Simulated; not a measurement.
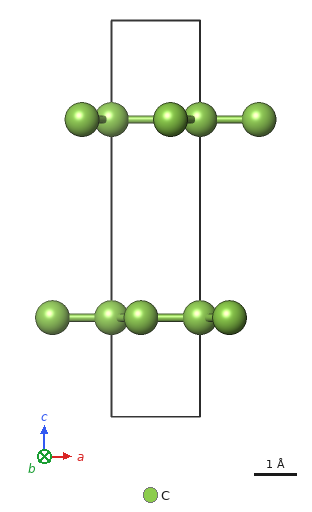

This is the input geometry for a relaxation of a crystal of C (built on the graphite type). Style: ball-and-stick. Shown: the cell of the calculation, along the b axis.

Case: volume 12.400 Å^3/atom.

Theory: DFT PBE, spin-orbit coupling, plane waves, PAW.

Input
```yaml
crystal:
  lattice:
    - [2.4537308824, 0.0, 0.0]
    - [-1.2268654412, 2.1249932782, 0.0]
    - [0.0, 0.0, 9.5128847112]
  atoms:
    - { symbol: C, position: [0.0, 0.0, 0.25] }
    - { symbol: C, position: [0.0, 0.0, 0.75] }
    - { symbol: C, position: [0.3333333333, 0.6666666667, 0.25] }
    - { symbol: C, position: [0.6666666667, 0.3333333333, 0.75] }
basis:
  ecutwfc: 600
  ecutrho_ratio: 5
kpoints:
  mp_grid: { grid: [10, 10, 4] }
hamiltonian:
  xc: pbe
scf:
  occupations: { method: gaussian, width: 0.05 }
output:
  forces: true
  stress: true
  eigenvalues: true
  populations: true
magnetization:
  noncollinear: true
  spin_orbit: true
relax:
  f_tol: 0.01
  max_steps: 40
  cell: { stress_tol: 0.1, fix: [volume] }
```

### Where does the relaxation end?

The atoms keep their places relative to the cell (all moves are under 0.005 Å). The drawn cell changes at constant volume: a = b 2.454 → 2.467 Å (+0.5 %), c 9.513 → 9.414 Å (−1.0 %). Some distances before and after: C1–C3 1.417 → 1.424 Å. The space group stays P6_3/mmc (No. 194). Over 2 accepted moves (3 points after the start) the energy falls by 7.5 meV per cell of the calculation. All forces vanish by symmetry, so only the cell relaxes. Pressure: 3.04 GPa at the start and −0.06 GPa at the end. At 1 point the geometry stayed and the basis and grid were re-selected for the new cell (energy shift of less than 0.05 meV per cell of the calculation at most each time).

Final geometry:

```xyz
4
Lattice="2.4665 0.0000 0.0000 -1.2333 2.1361 0.0000 0.0000 0.0000 9.4143" Properties=species:S:1:pos:R:3 pbc="T T T"
C     1.2333    2.1361    2.3536
C     1.2333    2.1361    7.0607
C     0.0000    1.4241    2.3536
C     1.2333    0.7120    7.0607
```

After the run, drawn alike:

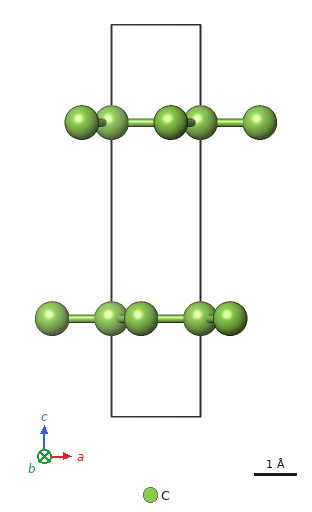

Run time: a run of the PBE fixed-volume relaxation with spin-orbit coupling behind this (4 atoms in its input) took 15 s on 4 threads (processor not recorded). The program was a development build.
